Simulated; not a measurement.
# 35SiO₂–35B₂O₃–15MgO–15K₂O (mol %) glass: distribution of bond angles

A 35SiO₂–35B₂O₃–15MgO–15K₂O (mol %) glass at 2.41 g/cm³. The cell comes from a melt at 3000 K, run with Guillot and Sator's pair potential (2007) with the boron terms of Wang and co-workers (2018) and cooled to 300 K at 20 K/ps, and the energy was minimised.

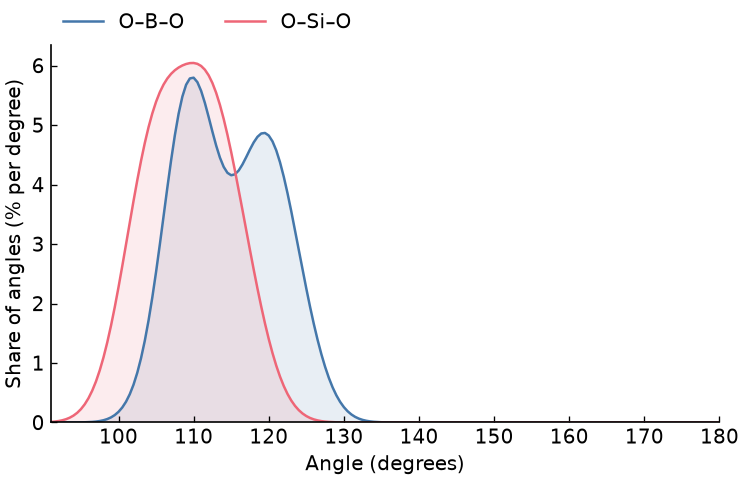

The O–B–O angles average 114.7° with a standard deviation of 5.8°; 12 of the 18 B atoms have three neighbours and 6 four, counted to 1.9 Å. The O–Si–O angles average 109.3° with a standard deviation of 5.0°; nearly all Si atoms have four neighbours. The curves are smoothed by 3°.

Unless a measurement is named, the values are calculated.

The run (SCF, PBE, K8Mg4Si9B18O53, 92 atoms, k-mesh 1×1×1, cutoff 420 eV) took 9.3 s on 4 threads of Arm Neoverse V2, shared host.
